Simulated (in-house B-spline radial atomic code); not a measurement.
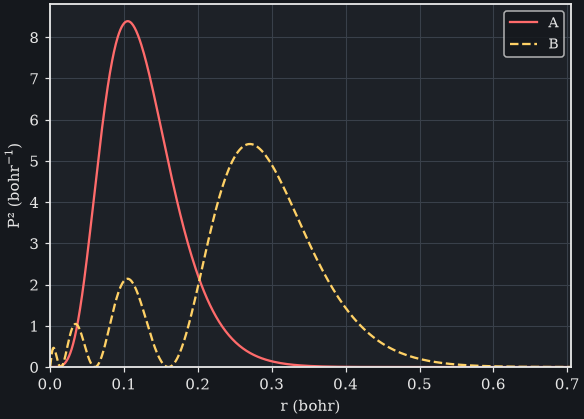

Am⁶⁶⁺ (Z = 95, 29 electrons) in the configuration [Ar] 3d10 4s1. Computed with an in-house B-spline radial code: Dirac-Hartree-Fock, average of configuration, Fermi nucleus, basis-set limit.

The plot shows the radial probability densities P² (large components) of 3d3/2 and 4s.

**Which curve belongs to which orbital?**

A is 3d3/2; B is 4s. 3d3/2: outer maximum at 0.105 bohr, ⟨r⟩ = 0.125 bohr, 0 nodes, eigenvalue −8173 eV; 4s: outer maximum at 0.270 bohr, ⟨r⟩ = 0.271 bohr, 3 nodes, eigenvalue −5057 eV.

Run time: a run of the calculation behind this took 0.62 s of wall time on one thread (processor not recorded).
